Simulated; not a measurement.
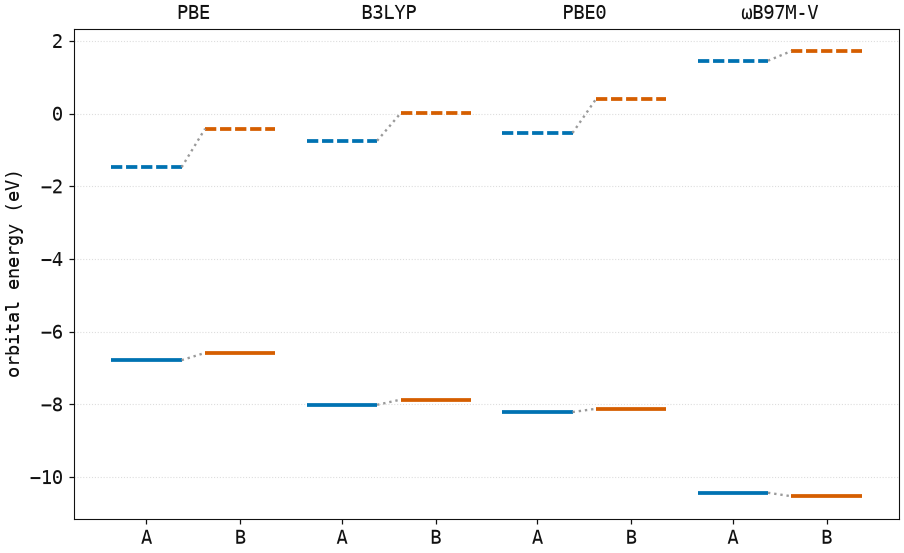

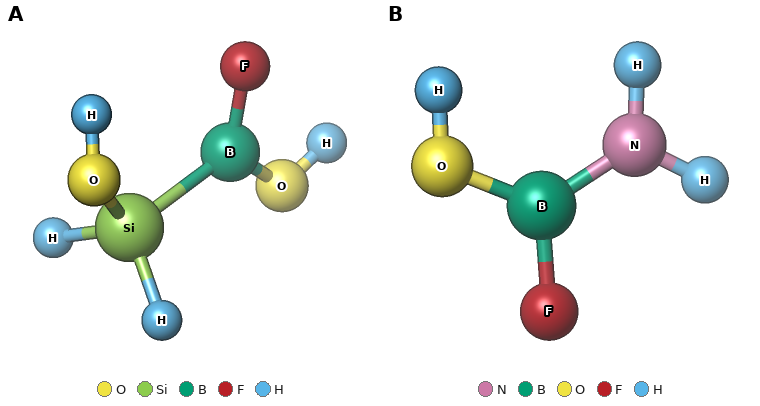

One change: A, BSiH₄O₂F (SMILES O[SiH2]B(O)F), becomes B, BNH₃OF (SMILES NB(O)F). SiH₃O (bound through Si) on B is replaced by NH₂. HOMO (solid) and LUMO (dashed) computed in def2-TZVPP at PBE0-D4/def2-TZVP geometries, both minima by their frequencies, gas phase. Empty levels above zero depend strongly on the basis.

Q: What does the change do to HOMO and LUMO?

A: PBE: the HOMO rises by 0.20 eV, the LUMO rises by 1.06 eV, and the separation goes from 5.31 to 6.17 eV. B3LYP: the HOMO rises by 0.14 eV, the LUMO rises by 0.76 eV, and the separation goes from 7.27 to 7.88 eV. PBE0: the HOMO rises by 0.09 eV, the LUMO rises by 0.93 eV, and the separation goes from 7.68 to 8.52 eV. ωB97M-V: the HOMO falls by 0.10 eV, the LUMO rises by 0.27 eV, and the separation goes from 11.89 to 12.25 eV.

Q: Do the functionals agree on the effect?

A: Not on every direction; the HOMO shift lies between −0.10 and 0.20 eV and the LUMO shift between 0.27 and 1.06 eV, while the separations themselves differ by up to 6.6 eV between functionals.

Caveats: one conformer of each flexible molecule.
